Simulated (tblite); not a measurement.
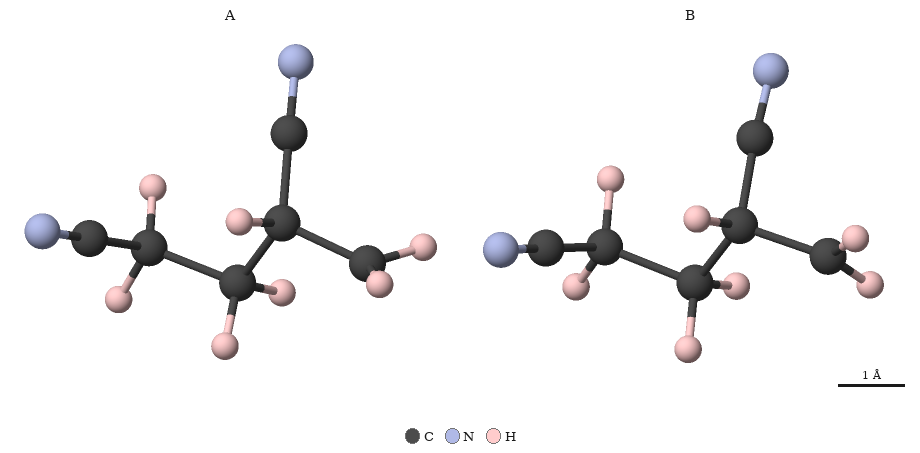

Two geometries of C6H7N2 (multiplicity 2), drawn at one scale. One is the start of a relaxation, the other its converged end. Style: ball-and-stick. Shown at a tilt.

The calculation used GFN2-xTB geometry optimisation, gas phase (tblite). 

Which geometry has the lower energy?

Structure B is the relaxed one. After 78 geometry steps the energy has fallen by 6.97 kcal/mol. The atom that moves furthest after the best rigid fit is an H atom (0.74 Å). By element the largest moves are H 0.74 Å, N 0.28 Å, C 0.16 Å. Among the contacts that change: C–C 1.474 → 1.442 Å, C–C 1.503 → 1.534 Å, C–H 1.117 → 1.094 Å, C–H 1.090 → 1.073 Å. Among the angles between lasting bonds that change: C–C–C 113.4° → 103.9°, C–C–C 106.1° → 113.7°, C–C–H 113.1° → 109.1°. Groups turn about C–C by about 40°. Cost: 0.44 s on 1 thread of Arm Neoverse V1 (shared host).
